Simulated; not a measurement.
**Molecular dynamics, with input and output: BSi3H8SF (part 1 of 3)**

System: BSi3H8SF, SMILES B[SiH](F)[SiH2][SiH2]S.
Method: RKS PBE/STO-3G.

It belongs to a series of runs on one base structure; here: dynamics from the start. Figures and captions count atoms from 1; the log counts them from 0 in places.

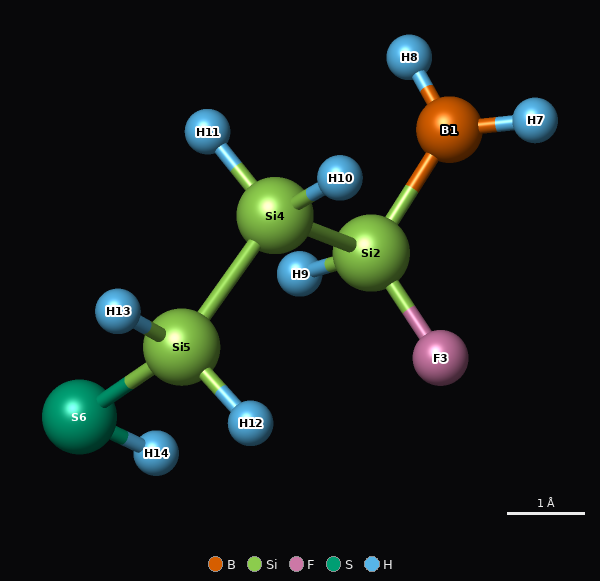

The input geometry (ball-and-stick view, seen at a tilt; atoms are numbered from 1 in the order of the input).

### The input
```yaml
crystal:
  periodic: [false, false, false]
  atoms:
    - { symbol: B, position_ang: [0.504848, -2.995445, -0.322405] }
    - { symbol: Si, position_ang: [0.576454, -1.275599, 0.592208] }
    - { symbol: F, position_ang: [2.105677, -0.772466, 1.034368] }
    - { symbol: Si, position_ang: [-0.398862, 0.190302, -0.874757] }
    - { symbol: Si, position_ang: [-0.348857, 2.368398, -0.23161] }
    - { symbol: S, position_ang: [-1.223721, 2.797263, 1.672917] }
    - { symbol: H, position_ang: [1.433022, -3.458028, -0.887929] }
    - { symbol: H, position_ang: [-0.521202, -3.572805, -0.414088] }
    - { symbol: H, position_ang: [-0.255613, -1.272692, 1.803887] }
    - { symbol: H, position_ang: [0.238308, 0.087179, -2.183406] }
    - { symbol: H, position_ang: [-1.782988, -0.224402, -1.072093] }
    - { symbol: H, position_ang: [1.034965, 2.839041, -0.263614] }
    - { symbol: H, position_ang: [-1.094081, 3.176279, -1.189132] }
    - { symbol: H, position_ang: [-0.28095, 2.083974, 2.364555] }
basis:
  gaussian: { orbitals: STO-3G }
hamiltonian:
  xc: pbe
md:
  timestep: 0.5
  n_steps: 214
  ensemble: nvt_nose_hoover
  temperature: 1000.0
  initial_velocities: maxwell_boltzmann
  seed: 2077
scf:
  lower_state_search: "off"
```

Machine: 1 thread of an Arm (aarch64) CPU, shared host.

Command:
```bash
dft run input.yaml --threads 1 --pin off --max-ram 2048MiB --backend cpu --events-out ev --progress --plain --runs-dir out
```

### Log
```
Engine: dft, aarch64-unknown-linux-gnu
Functional definition: PBE
  parameter kappa = 0.804
  parameter beta = 0.06672455060314922
  exchange = pbe_x(kappa = kappa, mu = beta*pi^2/3)
  correlation = pbe_c(beta = beta)
these checks for a lower state are left out or cut short: stability, starts, cluster_reference, orbital_swaps, neighbouring_geometries, increment
708 factors; integrals over basis functions are off by at most 1.5e-5 eV
mean field evaluation 1: about -37524.9435 eV, gradient 2.9e1 eV
mean field evaluation 2: about -37518.5004 eV, gradient 5.5e1 eV
mean field evaluation 4: about -37527.9407 eV, gradient 3.3e0 eV
mean field evaluation 8: about -37527.9032 eV, gradient 4.2e-2 eV
mean field evaluation 16: about -37527.9032 eV, gradient 3.0e-6 eV
mean field -37527.90318283 eV, -1379.1250046427 hartree, gradient 3.0e-6 eV, S^2 0.000000; 0 other end points of the search recorded, 0 dependent functions left out
the calculation of the forces begins
reference -37527.90320918 eV, -1379.1250056111 hartree; 40, 40 occupied and 14, 14 virtual orbitals, 708 factors
md step     0: t =     0.00 fs  T =  1000.0 K  F+E_penalty+E_count = -37527.90318283 eV  E_kin = 1.551120 eV  conserved = -37526.35206285 eV  (14 SCF iters)
these checks for a lower state are left out or cut short: stability, starts, cluster_reference, orbital_swaps, neighbouring_geometries, increment
708 factors; integrals over basis functions are off by at most 1.5e-5 eV
mean field -37527.88911932 eV, -1379.1244878183 hartree, gradient 9.2e-7 eV, S^2 0.000000; 0 other end points of the search recorded, 0 dependent functions left out
the calculation of the forces begins
reference -37527.88914575 eV, -1379.1244887893 hartree; 40, 40 occupied and 14, 14 virtual orbitals, 708 factors
md step     1: t =     0.50 fs  T =   991.0 K  F+E_penalty+E_count = -37527.88911932 eV  E_kin = 1.537143 eV  conserved = -37526.35197598 eV  (17 SCF iters)
[... from here on the SCF iterations and repeated set-up lines of each step are left out, up to the last step ...]
md step     2: t =     1.00 fs  T =   965.3 K  F+E_penalty+E_count = -37527.84894689 eV  E_kin = 1.497292 eV  conserved = -37526.35165562 eV  (17 SCF iters)
md step     3: t =     1.50 fs  T =   926.2 K  F+E_penalty+E_count = -37527.78788722 eV  E_kin = 1.436702 eV  conserved = -37526.35118994 eV  (17 SCF iters)
md step     4: t =     2.00 fs  T =   878.6 K  F+E_penalty+E_count = -37527.71346443 eV  E_kin = 1.362798 eV  conserved = -37526.35067978 eV  (17 SCF iters)
md step     5: t =     2.50 fs  T =   827.6 K  F+E_penalty+E_count = -37527.63389186 eV  E_kin = 1.283703 eV  conserved = -37526.35021853 eV  (17 SCF iters)
md step     6: t =     3.00 fs  T =   778.0 K  F+E_penalty+E_count = -37527.55657589 eV  E_kin = 1.206752 eV  conserved = -37526.34987892 eV  (17 SCF iters)
md step     7: t =     3.50 fs  T =   733.2 K  F+E_penalty+E_count = -37527.48695477 eV  E_kin = 1.137342 eV  conserved = -37526.34970502 eV  (17 SCF iters)
md step     8: t =     4.00 fs  T =   695.1 K  F+E_penalty+E_count = -37527.42778129 eV  E_kin = 1.078211 eV  conserved = -37526.34971294 eV  (17 SCF iters)
md step     9: t =     4.50 fs  T =   663.5 K  F+E_penalty+E_count = -37527.37888169 eV  E_kin = 1.029201 eV  conserved = -37526.34988719 eV  (18 SCF iters)
md step    10: t =     5.00 fs  T =   636.7 K  F+E_penalty+E_count = -37527.33742487 eV  E_kin = 0.987528 eV  conserved = -37526.35018067 eV  (18 SCF iters)
md step    11: t =     5.50 fs  T =   611.5 K  F+E_penalty+E_count = -37527.29871186 eV  E_kin = 0.948574 eV  conserved = -37526.35051433 eV  (18 SCF iters)
md step    12: t =     6.00 fs  T =   584.8 K  F+E_penalty+E_count = -37527.25746636 eV  E_kin = 0.907163 eV  conserved = -37526.35078655 eV  (18 SCF iters)
md step    13: t =     6.50 fs  T =   553.9 K  F+E_penalty+E_count = -37527.20948011 eV  E_kin = 0.859196 eV  conserved = -37526.35088628 eV  (18 SCF iters)
md step    14: t =     7.00 fs  T =   517.9 K  F+E_penalty+E_count = -37527.15331141 eV  E_kin = 0.803308 eV  conserved = -37526.35073727 eV  (18 SCF iters)
md step    15: t =     7.50 fs  T =   478.4 K  F+E_penalty+E_count = -37527.09145705 eV  E_kin = 0.742000 eV  conserved = -37526.35033162 eV  (18 SCF iters)
md step    16: t =     8.00 fs  T =   439.5 K  F+E_penalty+E_count = -37527.03039487 eV  E_kin = 0.681657 eV  conserved = -37526.34976033 eV  (18 SCF iters)
md step    17: t =     8.50 fs  T =   406.9 K  F+E_penalty+E_count = -37526.97910154 eV  E_kin = 0.631078 eV  conserved = -37526.34920136 eV  (18 SCF iters)
md step    18: t =     9.00 fs  T =   386.0 K  F+E_penalty+E_count = -37526.94630628 eV  E_kin = 0.598800 eV  conserved = -37526.34884783 eV  (17 SCF iters)
md step    19: t =     9.50 fs  T =   380.5 K  F+E_penalty+E_count = -37526.93752313 eV  E_kin = 0.590219 eV  conserved = -37526.34882235 eV  (18 SCF iters)
md step    20: t =    10.00 fs  T =   390.5 K  F+E_penalty+E_count = -37526.95317238 eV  E_kin = 0.605765 eV  conserved = -37526.34912153 eV  (18 SCF iters)
md step    21: t =    10.50 fs  T =   413.2 K  F+E_penalty+E_count = -37526.98861277 eV  E_kin = 0.640923 eV  conserved = -37526.34962790 eV  (18 SCF iters)
md step    22: t =    11.00 fs  T =   443.5 K  F+E_penalty+E_count = -37527.03591208 eV  E_kin = 0.687932 eV  conserved = -37526.35017542 eV  (18 SCF iters)
md step    23: t =    11.50 fs  T =   476.0 K  F+E_penalty+E_count = -37527.08640555 eV  E_kin = 0.738279 eV  conserved = -37526.35061917 eV  (18 SCF iters)
md step    24: t =    12.00 fs  T =   506.0 K  F+E_penalty+E_count = -37527.13297923 eV  E_kin = 0.784932 eV  conserved = -37526.35087683 eV  (18 SCF iters)
md step    25: t =    12.50 fs  T =   531.0 K  F+E_penalty+E_count = -37527.17141666 eV  E_kin = 0.823690 eV  conserved = -37526.35093251 eV  (18 SCF iters)
md step    26: t =    13.00 fs  T =   550.2 K  F+E_penalty+E_count = -37527.20068671 eV  E_kin = 0.853480 eV  conserved = -37526.35082484 eV  (18 SCF iters)
md step    27: t =    13.50 fs  T =   564.6 K  F+E_penalty+E_count = -37527.22238800 eV  E_kin = 0.875830 eV  conserved = -37526.35062100 eV  (18 SCF iters)
md step    28: t =    14.00 fs  T =   576.3 K  F+E_penalty+E_count = -37527.23971653 eV  E_kin = 0.893862 eV  conserved = -37526.35039207 eV  (18 SCF iters)
md step    29: t =    14.50 fs  T =   587.4 K  F+E_penalty+E_count = -37527.25630329 eV  E_kin = 0.911138 eV  conserved = -37526.35020564 eV  (18 SCF iters)
md step    30: t =    15.00 fs  T =   600.0 K  F+E_penalty+E_count = -37527.27514199 eV  E_kin = 0.930606 eV  conserved = -37526.35011031 eV  (18 SCF iters)
md step    31: t =    15.50 fs  T =   614.9 K  F+E_penalty+E_count = -37527.29778715 eV  E_kin = 0.953792 eV  conserved = -37526.35013368 eV  (18 SCF iters)
md step    32: t =    16.00 fs  T =   632.0 K  F+E_penalty+E_count = -37527.32390450 eV  E_kin = 0.980365 eV  conserved = -37526.35027699 eV  (18 SCF iters)
md step    33: t =    16.50 fs  T =   649.9 K  F+E_penalty+E_count = -37527.35124637 eV  E_kin = 1.008102 eV  conserved = -37526.35051612 eV  (18 SCF iters)
md step    34: t =    17.00 fs  T =   666.2 K  F+E_penalty+E_count = -37527.37606945 eV  E_kin = 1.033314 eV  conserved = -37526.35079645 eV  (17 SCF iters)
md step    35: t =    17.50 fs  T =   678.0 K  F+E_penalty+E_count = -37527.39398635 eV  E_kin = 1.051683 eV  conserved = -37526.35104620 eV  (17 SCF iters)
md step    36: t =    18.00 fs  T =   683.0 K  F+E_penalty+E_count = -37527.40109321 eV  E_kin = 1.059371 eV  conserved = -37526.35119360 eV  (17 SCF iters)
md step    37: t =    18.50 fs  T =   679.6 K  F+E_penalty+E_count = -37527.39508850 eV  E_kin = 1.054115 eV  conserved = -37526.35119059 eV  (17 SCF iters)
md step    38: t =    19.00 fs  T =   667.9 K  F+E_penalty+E_count = -37527.37598551 eV  E_kin = 1.035918 eV  conserved = -37526.35104094 eV  (18 SCF iters)
md step    39: t =    19.50 fs  T =   649.2 K  F+E_penalty+E_count = -37527.34604676 eV  E_kin = 1.006974 eV  conserved = -37526.35080182 eV  (18 SCF iters)
md step    40: t =    20.00 fs  T =   625.9 K  F+E_penalty+E_count = -37527.30889422 eV  E_kin = 0.970812 eV  conserved = -37526.35056152 eV  (18 SCF iters)
md step    41: t =    20.50 fs  T =   600.2 K  F+E_penalty+E_count = -37527.26817554 eV  E_kin = 0.931000 eV  conserved = -37526.35039462 eV  (18 SCF iters)
md step    42: t =    21.00 fs  T =   573.8 K  F+E_penalty+E_count = -37527.22645621 eV  E_kin = 0.890082 eV  conserved = -37526.35032063 eV  (18 SCF iters)
md step    43: t =    21.50 fs  T =   547.5 K  F+E_penalty+E_count = -37527.18487580 eV  E_kin = 0.849225 eV  conserved = -37526.35031083 eV  (18 SCF iters)
md step    44: t =    22.00 fs  T =   521.3 K  F+E_penalty+E_count = -37527.14355897 eV  E_kin = 0.808603 eV  conserved = -37526.35031622 eV  (18 SCF iters)
md step    45: t =    22.50 fs  T =   495.2 K  F+E_penalty+E_count = -37527.10236075 eV  E_kin = 0.768108 eV  conserved = -37526.35029778 eV  (18 SCF iters)
md step    46: t =    23.00 fs  T =   469.3 K  F+E_penalty+E_count = -37527.06146502 eV  E_kin = 0.727937 eV  conserved = -37526.35024347 eV  (18 SCF iters)
md step    47: t =    23.50 fs  T =   444.1 K  F+E_penalty+E_count = -37527.02160255 eV  E_kin = 0.688810 eV  conserved = -37526.35016093 eV  (18 SCF iters)
md step    48: t =    24.00 fs  T =   420.3 K  F+E_penalty+E_count = -37526.98396485 eV  E_kin = 0.651908 eV  conserved = -37526.35006368 eV  (18 SCF iters)
md step    49: t =    24.50 fs  T =   398.9 K  F+E_penalty+E_count = -37526.95000286 eV  E_kin = 0.618669 eV  conserved = -37526.34996387 eV  (18 SCF iters)
md step    50: t =    25.00 fs  T =   380.8 K  F+E_penalty+E_count = -37526.92123563 eV  E_kin = 0.590607 eV  conserved = -37526.34987106 eV  (18 SCF iters)
md step    51: t =    25.50 fs  T =   366.9 K  F+E_penalty+E_count = -37526.89908624 eV  E_kin = 0.569138 eV  conserved = -37526.34979617 eV  (18 SCF iters)
md step    52: t =    26.00 fs  T =   358.1 K  F+E_penalty+E_count = -37526.88470081 eV  E_kin = 0.555399 eV  conserved = -37526.34975596 eV  (18 SCF iters)
md step    53: t =    26.50 fs  T =   354.6 K  F+E_penalty+E_count = -37526.87870899 eV  E_kin = 0.550017 eV  conserved = -37526.34976053 eV  (18 SCF iters)
md step    54: t =    27.00 fs  T =   356.4 K  F+E_penalty+E_count = -37526.88100183 eV  E_kin = 0.552878 eV  conserved = -37526.34982373 eV  (18 SCF iters)
md step    55: t =    27.50 fs  T =   362.9 K  F+E_penalty+E_count = -37526.89056417 eV  E_kin = 0.562978 eV  conserved = -37526.34994332 eV  (18 SCF iters)
md step    56: t =    28.00 fs  T =   372.9 K  F+E_penalty+E_count = -37526.90551988 eV  E_kin = 0.578469 eV  conserved = -37526.35009987 eV  (18 SCF iters)
md step    57: t =    28.50 fs  T =   384.9 K  F+E_penalty+E_count = -37526.92345032 eV  E_kin = 0.596974 eV  conserved = -37526.35025673 eV  (18 SCF iters)
md step    58: t =    29.00 fs  T =   397.2 K  F+E_penalty+E_count = -37526.94198746 eV  E_kin = 0.616177 eV  conserved = -37526.35036555 eV  (18 SCF iters)
md step    59: t =    29.50 fs  T =   409.1 K  F+E_penalty+E_count = -37526.95955443 eV  E_kin = 0.634544 eV  conserved = -37526.35038343 eV  (18 SCF iters)
md step    60: t =    30.00 fs  T =   420.3 K  F+E_penalty+E_count = -37526.97598023 eV  E_kin = 0.651915 eV  conserved = -37526.35029979 eV  (18 SCF iters)
md step    61: t =    30.50 fs  T =   431.7 K  F+E_penalty+E_count = -37526.99262660 eV  E_kin = 0.669617 eV  conserved = -37526.35015002 eV  (18 SCF iters)
md step    62: t =    31.00 fs  T =   444.8 K  F+E_penalty+E_count = -37527.01179870 eV  E_kin = 0.689878 eV  conserved = -37526.35001339 eV  (18 SCF iters)
md step    63: t =    31.50 fs  T =   460.7 K  F+E_penalty+E_count = -37527.03552194 eV  E_kin = 0.714638 eV  conserved = -37526.34998066 eV  (18 SCF iters)
md step    64: t =    32.00 fs  T =   479.8 K  F+E_penalty+E_count = -37527.06418320 eV  E_kin = 0.744240 eV  conserved = -37526.35010483 eV  (18 SCF iters)
md step    65: t =    32.50 fs  T =   500.7 K  F+E_penalty+E_count = -37527.09573413 eV  E_kin = 0.776654 eV  conserved = -37526.35037259 eV  (18 SCF iters)
md step    66: t =    33.00 fs  T =   520.7 K  F+E_penalty+E_count = -37527.12591059 eV  E_kin = 0.807695 eV  conserved = -37526.35070727 eV  (18 SCF iters)
md step    67: t =    33.50 fs  T =   536.5 K  F+E_penalty+E_count = -37527.14942009 eV  E_kin = 0.832173 eV  conserved = -37526.35100121 eV  (18 SCF iters)
md step    68: t =    34.00 fs  T =   545.1 K  F+E_penalty+E_count = -37527.16159735 eV  E_kin = 0.845504 eV  conserved = -37526.35116050 eV  (18 SCF iters)
md step    69: t =    34.50 fs  T =   544.9 K  F+E_penalty+E_count = -37527.15986821 eV  E_kin = 0.845144 eV  conserved = -37526.35113555 eV  (18 SCF iters)
md step    70: t =    35.00 fs  T =   536.0 K  F+E_penalty+E_count = -37527.14452457 eV  E_kin = 0.831353 eV  conserved = -37526.35093642 eV  (18 SCF iters)
md step    71: t =    35.50 fs  T =   520.3 K  F+E_penalty+E_count = -37527.11859398 eV  E_kin = 0.807081 eV  conserved = -37526.35062192 eV  (18 SCF iters)
md step    72: t =    36.00 fs  T =   501.0 K  F+E_penalty+E_count = -37527.08693112 eV  E_kin = 0.777082 eV  conserved = -37526.35027852 eV  (18 SCF iters)
md step    73: t =    36.50 fs  T =   481.3 K  F+E_penalty+E_count = -37527.05488364 eV  E_kin = 0.746613 eV  conserved = -37526.34998969 eV  (18 SCF iters)
md step    74: t =    37.00 fs  T =   464.3 K  F+E_penalty+E_count = -37527.02699022 eV  E_kin = 0.720161 eV  conserved = -37526.34981130 eV  (18 SCF iters)
md step    75: t =    37.50 fs  T =   451.6 K  F+E_penalty+E_count = -37527.00607586 eV  E_kin = 0.700540 eV  conserved = -37526.34976167 eV  (18 SCF iters)
md step    76: t =    38.00 fs  T =   443.9 K  F+E_penalty+E_count = -37526.99290593 eV  E_kin = 0.688536 eV  conserved = -37526.34983334 eV  (18 SCF iters)
md step    77: t =    38.50 fs  T =   440.3 K  F+E_penalty+E_count = -37526.98631565 eV  E_kin = 0.683032 eV  conserved = -37526.34998889 eV  (18 SCF iters)
md step    78: t =    39.00 fs  T =   439.4 K  F+E_penalty+E_count = -37526.98372122 eV  E_kin = 0.681487 eV  conserved = -37526.35019603 eV  (18 SCF iters)
md step    79: t =    39.50 fs  T =   438.8 K  F+E_penalty+E_count = -37526.98176812 eV  E_kin = 0.680603 eV  conserved = -37526.35040168 eV  (18 SCF iters)
md step    80: t =    40.00 fs  T =   436.5 K  F+E_penalty+E_count = -37526.97713742 eV  E_kin = 0.677111 eV  conserved = -37526.35055501 eV  (18 SCF iters)
md step    81: t =    40.50 fs  T =   431.0 K  F+E_penalty+E_count = -37526.96737200 eV  E_kin = 0.668593 eV  conserved = -37526.35060822 eV  (18 SCF iters)
md step    82: t =    41.00 fs  T =   421.8 K  F+E_penalty+E_count = -37526.95163864 eV  E_kin = 0.654239 eV  conserved = -37526.35052863 eV  (18 SCF iters)
md step    83: t =    41.50 fs  T =   409.6 K  F+E_penalty+E_count = -37526.93121632 eV  E_kin = 0.635314 eV  conserved = -37526.35031767 eV  (17 SCF iters)
md step    84: t =    42.00 fs  T =   396.6 K  F+E_penalty+E_count = -37526.90945498 eV  E_kin = 0.615119 eV  conserved = -37526.35001946 eV  (17 SCF iters)
md step    85: t =    42.50 fs  T =   385.7 K  F+E_penalty+E_count = -37526.89107246 eV  E_kin = 0.598294 eV  conserved = -37526.34971221 eV  (18 SCF iters)
md step    86: t =    43.00 fs  T =   380.1 K  F+E_penalty+E_count = -37526.88092642 eV  E_kin = 0.589613 eV  conserved = -37526.34949175 eV  (18 SCF iters)
md step    87: t =    43.50 fs  T =   382.1 K  F+E_penalty+E_count = -37526.88260575 eV  E_kin = 0.592629 eV  conserved = -37526.34941284 eV  (18 SCF iters)
md step    88: t =    44.00 fs  T =   392.4 K  F+E_penalty+E_count = -37526.89741039 eV  E_kin = 0.608638 eV  conserved = -37526.34950726 eV  (18 SCF iters)
md step    89: t =    44.50 fs  T =   410.2 K  F+E_penalty+E_count = -37526.92390361 eV  E_kin = 0.636249 eV  conserved = -37526.34975547 eV  (18 SCF iters)
md step    90: t =    45.00 fs  T =   433.0 K  F+E_penalty+E_count = -37526.95821056 eV  E_kin = 0.671669 eV  conserved = -37526.35009910 eV  (18 SCF iters)
md step    91: t =    45.50 fs  T =   457.5 K  F+E_penalty+E_count = -37526.99493900 eV  E_kin = 0.709603 eV  conserved = -37526.35045285 eV  (18 SCF iters)
md step    92: t =    46.00 fs  T =   480.0 K  F+E_penalty+E_count = -37527.02852902 eV  E_kin = 0.744586 eV  conserved = -37526.35072370 eV  (18 SCF iters)
md step    93: t =    46.50 fs  T =   498.0 K  F+E_penalty+E_count = -37527.05471026 eV  E_kin = 0.772411 eV  conserved = -37526.35083633 eV  (17 SCF iters)
md step    94: t =    47.00 fs  T =   510.1 K  F+E_penalty+E_count = -37527.07166086 eV  E_kin = 0.791269 eV  conserved = -37526.35076262 eV  (17 SCF iters)
md step    95: t =    47.50 fs  T =   517.2 K  F+E_penalty+E_count = -37527.08047713 eV  E_kin = 0.802212 eV  conserved = -37526.35052583 eV  (18 SCF iters)
md step    96: t =    48.00 fs  T =   521.4 K  F+E_penalty+E_count = -37527.08480474 eV  E_kin = 0.808799 eV  conserved = -37526.35019782 eV  (18 SCF iters)
md step    97: t =    48.50 fs  T =   526.1 K  F+E_penalty+E_count = -37527.08972089 eV  E_kin = 0.816006 eV  conserved = -37526.34987726 eV  (18 SCF iters)
md step    98: t =    49.00 fs  T =   534.3 K  F+E_penalty+E_count = -37527.10020809 eV  E_kin = 0.828730 eV  conserved = -37526.34965602 eV  (18 SCF iters)
md step    99: t =    49.50 fs  T =   548.2 K  F+E_penalty+E_count = -37527.11969260 eV  E_kin = 0.850353 eV  conserved = -37526.34959732 eV  (18 SCF iters)
md step   100: t =    50.00 fs  T =   568.5 K  F+E_penalty+E_count = -37527.14905257 eV  E_kin = 0.881761 eV  conserved = -37526.34971634 eV  (17 SCF iters)
md step   101: t =    50.50 fs  T =   593.8 K  F+E_penalty+E_count = -37527.18636374 eV  E_kin = 0.921086 eV  conserved = -37526.34998036 eV  (17 SCF iters)
md step   102: t =    51.00 fs  T =   621.6 K  F+E_penalty+E_count = -37527.22739566 eV  E_kin = 0.964181 eV  conserved = -37526.35032016 eV  (17 SCF iters)
md step   103: t =    51.50 fs  T =   648.3 K  F+E_penalty+E_count = -37527.26667550 eV  E_kin = 1.005660 eV  conserved = -37526.35065291 eV  (17 SCF iters)
md step   104: t =    52.00 fs  T =   670.6 K  F+E_penalty+E_count = -37527.29880053 eV  E_kin = 1.040186 eV  conserved = -37526.35090156 eV  (17 SCF iters)
md step   105: t =    52.50 fs  T =   685.8 K  F+E_penalty+E_count = -37527.31966946 eV  E_kin = 1.063689 eV  conserved = -37526.35101153 eV  (17 SCF iters)
md step   106: t =    53.00 fs  T =   692.5 K  F+E_penalty+E_count = -37527.32734927 eV  E_kin = 1.074222 eV  conserved = -37526.35096615 eV  (17 SCF iters)
md step   107: t =    53.50 fs  T =   691.3 K  F+E_penalty+E_count = -37527.32237888 eV  E_kin = 1.072271 eV  conserved = -37526.35078453 eV  (17 SCF iters)
```

Timing: the PBE/STO-3G dynamics run behind this (14 atoms in its input) needed 9.1 min of wall time on one thread (processor not recorded). The program was a development build.
